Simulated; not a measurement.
InSb wire along [111], 14 atoms a period, H-terminated: electronic bands.

Computed with an electronic-structure code: DFT r2SCAN, plane waves, PAW; bands of a perfect wire at the PBE geometry; PAW set soft_1. Settings: cutoff 500 eV, 1×1×6 k-mesh, Fermi-Dirac occupations, smearing width 0.05 eV, PAW set soft 1. The program's warnings: k point list ram cut. Spin-orbit coupling is left out.

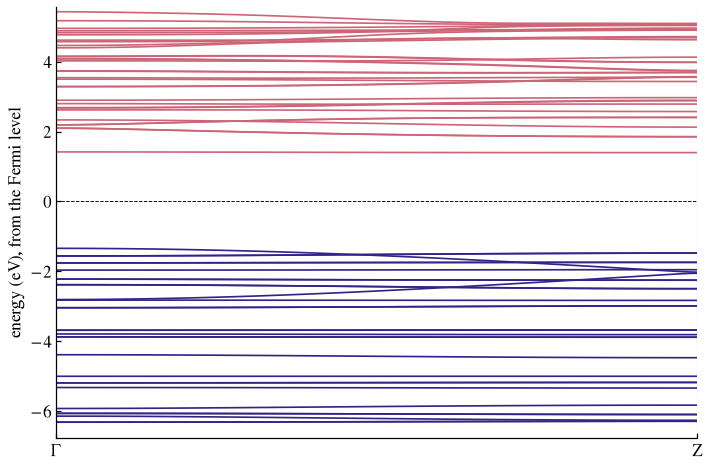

Electronic bands along the path; lines of filled and empty bands in two colours.

Describe the result.

The 214 valence electrons fill 107 bands exactly, which allows a gap. The path shows an indirect gap of 2.74 eV (valence top at Γ, conduction bottom between Γ and Z). The least direct gap is 2.76 eV.

Electronic bands along the path, in eV, zero at the Fermi level; v1 is the highest filled band, c1 the lowest empty one:

| point | v4 | v3 | v2 | v1 | c1 | c2 | c3 | c4 |
| --- | --- | --- | --- | --- | --- | --- | --- | --- |
| Γ | -1.76 | -1.56 | -1.56 | -1.34 | 1.42 | 2.09 | 2.10 | 2.19 |
| Z | -1.74 | -1.74 | -1.48 | -1.48 | 1.40 | 1.85 | 1.85 | 2.13 |

Cost of the run (SCF and bands, r2SCAN, In7Sb7H18, 32 atoms, k-mesh 1×1×6, cutoff 500 eV): 20 min of wall time on 4 threads of Arm Neoverse V2, shared host.

[Hosts, paths, dates, database ids (printed as entryN), source tags and the programs' standing remarks are cut or masked in the printed files.]
